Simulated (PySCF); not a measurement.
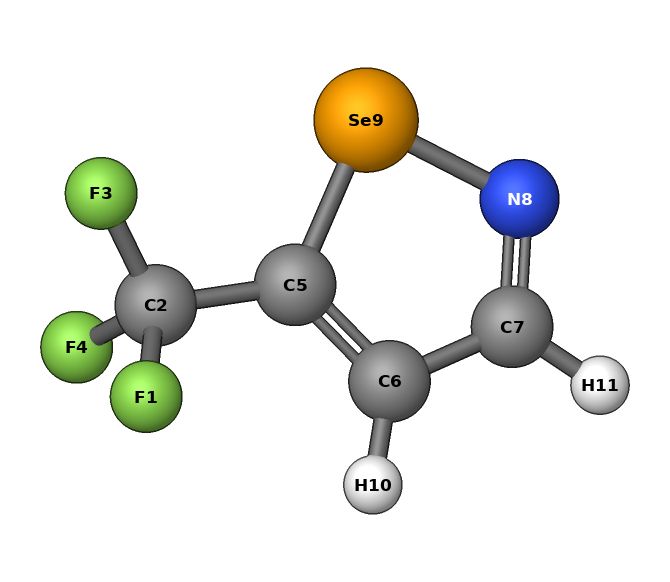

The questions are on isotropic NMR shieldings of the F atoms. Geometry: an image of a reaction path computed with GFN2-xTB, not a minimum. Properties computed with GIAO PBE0/pcSseg-1 NMR shielding, non-relativistic, gas phase (PySCF 2.14.0).

Give the isotropic NMR shieldings of the F atoms atom by atom.

```tsv
atom	σ (ppm)
F1	242.4
F3	241.9
F4	229.6
```

Time and hardware: the PBE0/pcSseg-1 NMR shielding run behind this (11 atoms in its input) took 25 s on one thread of Arm Neoverse V2, with a peak memory of 0.92 GiB. The host was shared, so the time is rough.
